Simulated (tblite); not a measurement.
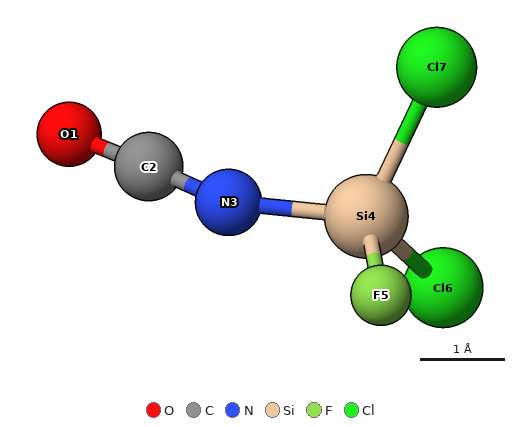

Fig. 1: The starting structure (ball-and-stick view, seen at a tilt; atoms are numbered from 1 in the order of the input). Bond lengths as drawn: Cl–Si 2.02 Å, C–N 1.20 Å, C–O 1.16 Å, F–Si 1.57 Å and N–Si 1.68 Å.

CCl₂FNOSi: geometry relaxation (part 1 of 2)

- system: CCl₂FNOSi, SMILES O=C=N[Si](F)(Cl)Cl
- method: GFN1-xTB, R-SCC (tblite 0.8.0)

The geometry comes from this level: PBE0-D4/def2-TZVP.

## Input file (job.py)
```python
"""GFN1-xTB geometry optimisation"""
import json
import numpy as np
from tblite.interface import Calculator
from tblite.interface import symbols_to_numbers
from scipy.optimize import minimize

symbols = list(map(str, np.loadtxt("molecule.xyz", skiprows=2, usecols=0, dtype=str, ndmin=1)))
numbers = np.array(symbols_to_numbers(symbols))
positions = np.loadtxt("molecule.xyz", skiprows=2, usecols=(1, 2, 3), ndmin=2) / 0.5291772

calculator = Calculator("GFN1-xTB", numbers, positions, charge=0, uhf=0)
calculator.set("verbosity", 0)
calculator.set("accuracy", 0.01)
last, frames, energies, grads = [None], [], [], []

def fun(x):
    calculator.update(x.reshape(-1, 3))
    last[0] = calculator.singlepoint(last[0])
    return float(last[0].get('energy')), last[0].get('gradient').ravel()

def show(x):
    e, g = fun(x)
    frames.append(x.reshape(-1, 3).tolist())
    energies.append(e)
    grads.append(g.reshape(-1, 3).tolist())
    print(f"{len(energies) - 1:4d} {e:16.9f} {np.abs(g).max():12.3e} {np.linalg.norm(g):12.3e}")

print("step      energy/Eh       max grad     grad norm")
show(positions.ravel())
opt = minimize(fun, positions.ravel(), jac=True, method="BFGS", callback=show, options={"gtol": 3e-05, "maxiter": 500})
print("converged:", opt.success, "-", opt.message)
fun(opt.x)
sp = last[0]
final = opt.x.reshape(-1, 3)
print("final geometry (angstrom)")
for s, p in zip(symbols, final * 0.529177210903):
    print(f"{s:<2} {p[0]:12.6f} {p[1]:12.6f} {p[2]:12.6f}")
print(f"Energy: {sp.get('energy') * 27.211386:.8f} eV")
eps = np.atleast_2d(sp.get("orbital-energies")) * 27.211386
occ = np.atleast_2d(sp.get("orbital-occupations"))
filled = occ.sum(axis=0) if eps.shape[0] == 1 else occ[0]
homo = np.nonzero(filled > 0.5)[0].max()
print("  MO   occupation   energy/eV")
for i in range(max(0, homo - 4), min(eps.shape[1], homo + 5)):
    print(f"{i + 1:4d} {filled[i]:10.4f} {eps[0, i]:12.4f}")
mu = sp.get("dipole") * 2.541746
print(f"|mu|: {np.linalg.norm(mu):.4f} D, components " + " ".join(f"{c:.4f}" for c in mu))
q = sp.get("charges")
print("Charges:", " ".join(f"{s}{i + 1}={c:+.4f}" for i, (s, c) in enumerate(zip(symbols, q))))
out = {k: np.asarray(sp.get(k)).tolist() for k in ("energy", "gradient", "charges", "dipole", "orbital-energies", "orbital-occupations")}
out.update(symbols=symbols, positions=(positions * 0.529177210903).tolist(), final=final.tolist(), frames=frames, step_energies=energies, grads=grads, success=bool(opt.success))
json.dump(out, open("results.json", "w"))
```

## File molecule.xyz
```
7

O     -0.356900    -2.988300     0.059200
C     -0.320900    -1.845900    -0.125000
N     -0.313900    -0.669900    -0.360600
Si     0.107200     0.924900    -0.053200
F     -0.505100     1.807900    -1.201700
Cl    -0.659200     1.545800     1.705100
Cl     2.109800     1.157400    -0.069600
```

Hardware: 1 thread of Intel Xeon @ 2.50GHz (Skylake/Cascade Lake), 189 GiB of memory available, shared host.

Command:
```bash
python job.py
```

## What the program printed
```
step      energy/Eh       max grad     grad norm
   0    -25.768758247    3.471e-02    5.109e-02
   1    -25.769530310    4.639e-02    5.795e-02
   2    -25.770252358    1.877e-02    2.365e-02
   3    -25.770527933    3.592e-03    9.287e-03
   4    -25.770621817    3.103e-03    7.365e-03
   5    -25.770747804    3.638e-03    7.204e-03
   6    -25.770818637    3.088e-03    6.994e-03
   7    -25.770908194    2.673e-03    6.876e-03
   8    -25.771004598    3.709e-03    7.676e-03
   9    -25.771127779    3.758e-03    8.680e-03
  10    -25.771251652    3.792e-03    8.085e-03
  11    -25.771349979    2.456e-03    6.305e-03
  12    -25.771414398    2.657e-03    6.168e-03
  13    -25.771484354    3.907e-03    7.333e-03
  14    -25.771577630    4.399e-03    8.575e-03
  15    -25.771677654    3.989e-03    8.142e-03
  16    -25.771771311    3.605e-03    6.709e-03
  17    -25.771855889    3.973e-03    7.390e-03
  18    -25.771958794    4.011e-03    9.533e-03
  19    -25.772095572    5.601e-03    1.117e-02
  20    -25.772227050    5.129e-03    9.138e-03
  21    -25.772295265    3.175e-03    4.495e-03
  22    -25.772318071    3.955e-03    5.528e-03
  23    -25.772341046    2.783e-03    5.480e-03
  24    -25.772370322    2.895e-03    5.335e-03
  25    -25.772421450    2.598e-03    4.236e-03
  26    -25.772490919    2.500e-03    3.068e-03
  27    -25.772512416    1.909e-03    2.397e-03
  28    -25.772525358    1.614e-03    2.251e-03
  29    -25.772540144    1.359e-03    2.043e-03
  30    -25.772546055    6.515e-04    1.197e-03
  31    -25.772547743    2.954e-04    5.649e-04
  32    -25.772548121    1.787e-04    3.916e-04
  33    -25.772548413    1.899e-04    4.283e-04
  34    -25.772548798    2.336e-04    5.031e-04
  35    -25.772549245    2.071e-04    4.258e-04
  36    -25.772549520    1.436e-04    2.654e-04
  37    -25.772549585    2.460e-05    4.722e-05
converged: True - Optimization terminated successfully.
final geometry (angstrom)
O     -0.524815    -3.036566    -0.185938
C     -0.334666    -1.892025    -0.136022
N     -0.139079    -0.720884    -0.083341
Si     0.168095     0.973772     0.029869
F     -0.556950     1.600679    -1.237352
Cl    -0.685953     1.698700     1.686843
Cl     2.134368     1.308225    -0.119860
Energy: -701.30679497 eV
  MO   occupation   energy/eV
  16     2.0000     -13.4947
  17     2.0000     -13.4118
  18     2.0000     -13.0880
  19     2.0000     -12.9285
  20     2.0000     -12.7853
  21     0.0000      -6.1953
  22     0.0000      -6.1454
  23     0.0000      -4.3923
  24     0.0000      -3.5136
|mu|: 2.1794 D, components 0.7178 1.9341 0.7027
Charges: O1=-0.4275 C2=+0.5628 N3=-0.3378 Si4=+0.5298 F5=-0.2313 Cl6=-0.0480 Cl7=-0.0480
```

## Trajectory as extended XYZ (Å, eV, eV/Å), 29 of the 38 frames kept, from step=0 to step=37
```
7
Properties=species:S:1:pos:R:3:forces:R:3 step=0 energy=-701.20363
O    -0.3569   -2.9883    0.0592   -0.0244  -0.1389  -0.0072
C    -0.3209   -1.8459   -0.1250   -0.0741   0.6682  -0.2538
N    -0.3139   -0.6699   -0.3606   -0.2205  -1.7850   0.0355
Si    0.1072    0.9249   -0.0532    0.7053   1.3284   0.8115
F    -0.5051    1.8079   -1.2017   -0.1929   0.0699  -0.3161
Cl   -0.6592    1.5458    1.7051   -0.0707  -0.0750  -0.1515
Cl    2.1098    1.1574   -0.0696   -0.1228  -0.0676  -0.1184
7
Properties=species:S:1:pos:R:3:forces:R:3 step=1 energy=-701.22464
O    -0.3572   -2.9897    0.0591   -0.0039   0.4867  -0.1069
C    -0.3217   -1.8390   -0.1276   -0.1146  -2.3853   0.3238
N    -0.3162   -0.6883   -0.3602    0.0184   1.4399  -0.2757
Si    0.1145    0.9386   -0.0449    0.3350   0.5591   0.4018
F    -0.5071    1.8086   -1.2049   -0.1281  -0.0151  -0.1964
Cl   -0.6599    1.5450    1.7035   -0.1235  -0.0329  -0.0281
Cl    2.1085    1.1567   -0.0708    0.0167  -0.0524  -0.1185
7
Properties=species:S:1:pos:R:3:forces:R:3 step=3 energy=-701.25179
O    -0.3578   -2.9957    0.0593   -0.0314  -0.0972  -0.0268
C    -0.3235   -1.8515   -0.1278   -0.0542   0.1212  -0.1089
N    -0.3166   -0.6826   -0.3621    0.0662  -0.1762   0.1362
Si    0.1225    0.9531   -0.0355    0.0499   0.1847   0.0381
F    -0.5100    1.8084   -1.2094   -0.0411  -0.0700  -0.0486
Cl   -0.6630    1.5446    1.7034   -0.1676   0.0430   0.1161
Cl    2.1095    1.1557   -0.0736    0.1782  -0.0054  -0.1060
7
Properties=species:S:1:pos:R:3:forces:R:3 step=4 energy=-701.25434
O    -0.3584   -2.9984    0.0591   -0.0323   0.0657  -0.0622
C    -0.3245   -1.8526   -0.1292   -0.0452   0.0046  -0.0707
N    -0.3158   -0.6830   -0.3609    0.0893  -0.1111   0.1579
Si    0.1245    0.9580   -0.0333    0.0052   0.0678  -0.0062
F    -0.5111    1.8074   -1.2109   -0.0244  -0.0738  -0.0216
Cl   -0.6657    1.5450    1.7048   -0.1522   0.0452   0.1015
Cl    2.1119    1.1554   -0.0755    0.1595   0.0016  -0.0987
7
Properties=species:S:1:pos:R:3:forces:R:3 step=5 energy=-701.25777
O    -0.3598   -3.0018    0.0577   -0.0425   0.1871  -0.1034
C    -0.3268   -1.8547   -0.1323   -0.0168  -0.0954  -0.0061
N    -0.3128   -0.6840   -0.3562    0.1172   0.0349   0.1704
Si    0.1277    0.9661   -0.0301   -0.0227  -0.0988  -0.0133
F    -0.5131    1.8047   -1.2134   -0.0023  -0.0702   0.0122
Cl   -0.6724    1.5465    1.7086   -0.0948   0.0320   0.0203
Cl    2.1183    1.1551   -0.0800    0.0618   0.0105  -0.0801
7
Properties=species:S:1:pos:R:3:forces:R:3 step=7 energy=-701.26214
O    -0.3641   -3.0025    0.0513   -0.0700   0.0470  -0.1163
C    -0.3302   -1.8565   -0.1371    0.0393   0.0097   0.0578
N    -0.3033   -0.6833   -0.3419    0.0972   0.1046   0.1261
Si    0.1310    0.9716   -0.0261    0.0262  -0.1139   0.0657
F    -0.5157    1.7976   -1.2160    0.0208  -0.0648   0.0473
Cl   -0.6853    1.5498    1.7137    0.0164  -0.0020  -0.1374
Cl    2.1286    1.1552   -0.0898   -0.1298   0.0194  -0.0431
7
Properties=species:S:1:pos:R:3:forces:R:3 step=8 energy=-701.26476
O    -0.3681   -3.0017    0.0451   -0.0847  -0.0752  -0.1133
C    -0.3315   -1.8563   -0.1391    0.0663   0.0919   0.0822
N    -0.2952   -0.6815   -0.3301    0.0615   0.0602   0.0815
Si    0.1330    0.9718   -0.0230    0.0549  -0.0311   0.0919
F    -0.5168    1.7919   -1.2164    0.0300  -0.0638   0.0616
Cl   -0.6930    1.5519    1.7144    0.0627  -0.0094  -0.1836
Cl    2.1326    1.1557   -0.0966   -0.1907   0.0275  -0.0203
7
Properties=species:S:1:pos:R:3:forces:R:3 step=9 energy=-701.26811
O    -0.3747   -3.0007    0.0349   -0.0968  -0.1782  -0.1104
C    -0.3321   -1.8552   -0.1403    0.0873   0.1384   0.1048
N    -0.2838   -0.6786   -0.3135    0.0118  -0.0344   0.0263
Si    0.1363    0.9716   -0.0179    0.0661   0.0863   0.0832
F    -0.5177    1.7833   -1.2157    0.0336  -0.0567   0.0657
Cl   -0.7020    1.5546    1.7125    0.0912   0.0015  -0.1766
Cl    2.1350    1.1569   -0.1058   -0.1932   0.0432   0.0070
7
Properties=species:S:1:pos:R:3:forces:R:3 step=11 energy=-701.27416
O    -0.3917   -3.0021    0.0094   -0.0861  -0.1263  -0.1053
C    -0.3297   -1.8528   -0.1372    0.0684  -0.0367   0.1132
N    -0.2612   -0.6748   -0.2799   -0.0370  -0.1192  -0.0292
Si    0.1447    0.9749   -0.0054   -0.0072   0.1175  -0.0390
F    -0.5181    1.7645   -1.2121    0.0028  -0.0041   0.0062
Cl   -0.7162    1.5607    1.7028    0.0584   0.0791   0.0078
Cl    2.1332    1.1615   -0.1234    0.0007   0.0898   0.0464
7
Properties=species:S:1:pos:R:3:forces:R:3 step=12 energy=-701.27591
O    -0.3986   -3.0047   -0.0005   -0.0672  -0.0442  -0.0938
C    -0.3276   -1.8533   -0.1339    0.0384  -0.1366   0.0885
N    -0.2549   -0.6753   -0.2702   -0.0231  -0.0786  -0.0163
Si    0.1475    0.9781   -0.0018   -0.0442   0.0217  -0.0759
F    -0.5181    1.7587   -1.2109   -0.0204   0.0256  -0.0367
Cl   -0.7192    1.5639    1.6994    0.0352   0.1079   0.0810
Cl    2.1320    1.1645   -0.1279    0.0812   0.1043   0.0531
7
Properties=species:S:1:pos:R:3:forces:R:3 step=13 energy=-701.27782
O    -0.4063   -3.0086   -0.0115   -0.0408   0.0397  -0.0711
C    -0.3249   -1.8553   -0.1293   -0.0016  -0.2009   0.0409
N    -0.2492   -0.6769   -0.2611    0.0016  -0.0354   0.0123
Si    0.1496    0.9817    0.0007   -0.0634  -0.0894  -0.0814
F    -0.5185    1.7534   -1.2103   -0.0435   0.0508  -0.0787
Cl   -0.7215    1.5686    1.6971    0.0247   0.1231   0.1197
Cl    2.1317    1.1691   -0.1314    0.1230   0.1121   0.0581
7
Properties=species:S:1:pos:R:3:forces:R:3 step=15 energy=-701.28308
O    -0.4281   -3.0202   -0.0423    0.0287   0.1276   0.0169
C    -0.3179   -1.8649   -0.1165   -0.1054  -0.1682  -0.1250
N    -0.2351   -0.6850   -0.2377    0.0609   0.0135   0.0916
Si    0.1521    0.9858    0.0035   -0.0345  -0.2051  -0.0097
F    -0.5214    1.7428   -1.2123   -0.0577   0.0394  -0.0994
Cl   -0.7239    1.5867    1.6958    0.0616   0.0941   0.0577
Cl    2.1353    1.1869   -0.1362    0.0464   0.0987   0.0679
7
Properties=species:S:1:pos:R:3:forces:R:3 step=16 energy=-701.28562
O    -0.4380   -3.0248   -0.0563    0.0405   0.0415   0.0532
C    -0.3161   -1.8706   -0.1126   -0.1253  -0.0263  -0.1854
N    -0.2278   -0.6897   -0.2255    0.0673  -0.0134   0.1063
Si    0.1521    0.9837    0.0037   -0.0005  -0.1246   0.0264
F    -0.5237    1.7388   -1.2148   -0.0327  -0.0120  -0.0498
Cl   -0.7232    1.5972    1.6965    0.0966   0.0564  -0.0209
Cl    2.1378    1.1974   -0.1366   -0.0460   0.0783   0.0703
7
Properties=species:S:1:pos:R:3:forces:R:3 step=17 energy=-701.28792
O    -0.4474   -3.0284   -0.0699    0.0375  -0.0498   0.0678
C    -0.3162   -1.8757   -0.1116   -0.1194   0.1053  -0.2043
N    -0.2187   -0.6938   -0.2106    0.0521  -0.0757   0.0955
Si    0.1524    0.9802    0.0047    0.0252   0.0066   0.0380
F    -0.5261    1.7335   -1.2174   -0.0019  -0.0699   0.0103
Cl   -0.7225    1.6078    1.6963    0.1225   0.0243  -0.0797
Cl    2.1395    1.2083   -0.1373   -0.1160   0.0592   0.0723
7
Properties=species:S:1:pos:R:3:forces:R:3 step=18 energy=-701.29072
O    -0.4596   -3.0326   -0.0876    0.0272  -0.1171   0.0664
C    -0.3179   -1.8815   -0.1129   -0.0960   0.2063  -0.1900
N    -0.2050   -0.6991   -0.1885    0.0226  -0.1457   0.0646
Si    0.1535    0.9763    0.0072    0.0403   0.1478   0.0308
F    -0.5290    1.7245   -1.2199    0.0265  -0.1294   0.0670
Cl   -0.7211    1.6217    1.6945    0.1344  -0.0017  -0.1113
Cl    2.1401    1.2227   -0.1385   -0.1549   0.0399   0.0726
7
Properties=species:S:1:pos:R:3:forces:R:3 step=20 energy=-701.29803
O    -0.4901   -3.0433   -0.1319   -0.0110  -0.1484   0.0148
C    -0.3268   -1.8953   -0.1234   -0.0027   0.2637  -0.0601
N    -0.1682   -0.7159   -0.1285   -0.0401  -0.1259  -0.0365
Si    0.1574    0.9699    0.0142    0.0270   0.2157  -0.0048
F    -0.5358    1.6948   -1.2239    0.0247  -0.1943   0.0774
Cl   -0.7099    1.6585    1.6847    0.0735  -0.0156  -0.0404
Cl    2.1344    1.2631   -0.1370   -0.0715   0.0048   0.0495
```

Time and hardware: the tblite run behind this (7 atoms in its input) took 2.3 s of wall time on one thread of Intel Xeon at 2.5 GHz (Skylake/Cascade Lake). The machine was shared with other jobs, which can slow a run.
